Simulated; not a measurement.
# States layer by layer in two layers of 1T-NbTe₂

The density of states of two layers of 1T-NbTe₂, projected onto the atoms of each layer (PBE-D3(BJ), 18 × 18 k-points in the plane). Symbols along the top name the layers, the dashed line is the Fermi level. The brightest or darkest 1 % of values share one colour.

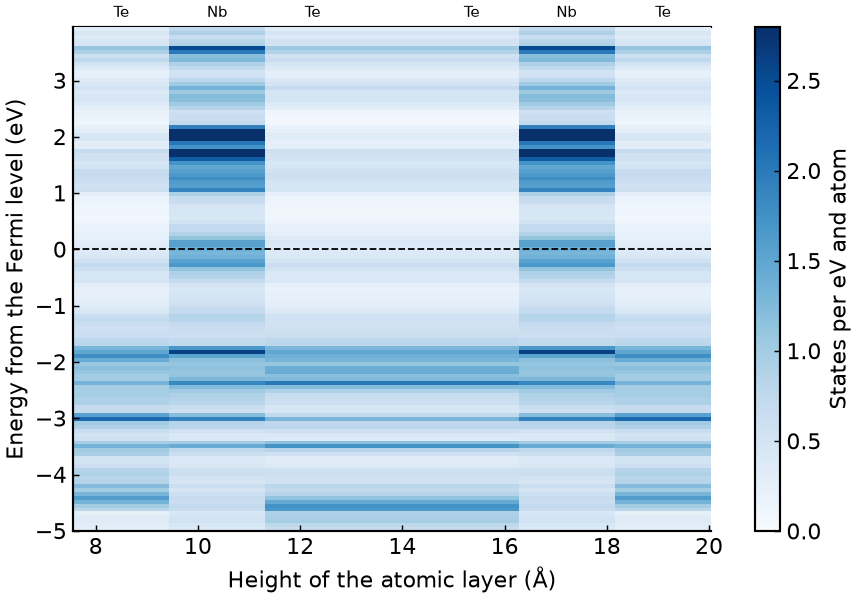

Within 1 eV of the Fermi level the Nb layers at 10.4 and 17.2 Å have the most states, 0.87 per eV and atom, and the Te layers at 8.5, 12.2, 15.4 and 19.1 Å the fewest, 0.30. Spin–orbit coupling is left out. Whether such a sheet can be made isn't tested here.

Unless a measurement is named, the values are calculated.

Measured cost: 27 s on 4 threads of Arm Neoverse V2, shared host (SCF and DOS, PBE-D3(BJ), NbTe2, 6 atoms, k-mesh 18×18×1, cutoff 420 eV).
